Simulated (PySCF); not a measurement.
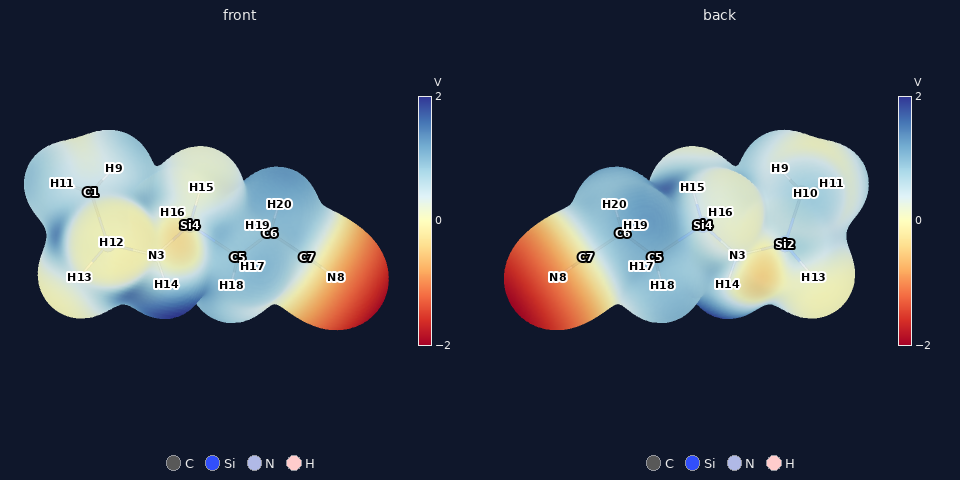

Figure. C$_{4}$H$_{12}$N$_{2}$Si$_{2}$ (SMILES C[SiH2]N[SiH2]CCC#N). The electrostatic potential painted on the density surface at 0.002 e/bohr³, seen from the front and from behind; the colour scale runs from red (negative) to blue (positive).

Geometry: GFN2-xTB.

These are results of PBE0/pcSseg-1, SCF density, gas phase, non-relativistic in PySCF, not measurements.

Input

```
{"job": {"kind": "nmr", "xc": "PBE0", "basis": "pcSseg-1"}, "charge": 0, "multiplicity": 1}
C      3.311060     0.780362     0.063469
Si     2.705470    -0.812630    -0.751541
N      0.981104    -0.889685    -0.537562
Si    -0.136743     0.311356    -0.007446
C     -1.874505    -0.441882    -0.173176
C     -2.946824     0.529756     0.322361
C     -4.259657    -0.042922     0.178384
N     -5.286531    -0.529652     0.048710
H      2.822670     1.649248    -0.366367
H      3.103670     0.781074     1.129059
H      4.381714     0.903609    -0.066263
H      3.014187    -0.813386    -2.188771
H      3.282667    -2.001254    -0.110772
H      0.574252    -1.766982    -0.820155
H     -0.055598     1.519438    -0.840179
H      0.106174     0.669990     1.397008
H     -2.083471    -0.696761    -1.213542
H     -1.948273    -1.369820     0.396244
H     -2.786139     0.769692     1.376701
H     -2.910378     1.461127    -0.248895
```

Command:

```sh
OMP_NUM_THREADS=1 python probes_run.py task.json out
```

**Which sites attract a positive test charge, and which a negative one?**

A positive charge is drawn to the negative regions and a negative charge to the positive ones. The most negative region (about −1.9 V, or −44 kcal/mol for a unit charge) lies over N8, the most positive (about +1.9 V, or +44 kcal/mol for a unit charge) over H14. N8 is a likely acceptor of a hydrogen bond.

**How polar is the molecule by this calculation?**

Its dipole moment is 3.94 D.

Timing: the PBE0/pcSseg-1 NMR shielding run behind this (20 atoms in its input) took 91 s of wall time on one thread of Arm Neoverse N1, with a peak memory of 0.94 GiB. The host was shared, so the time is rough.
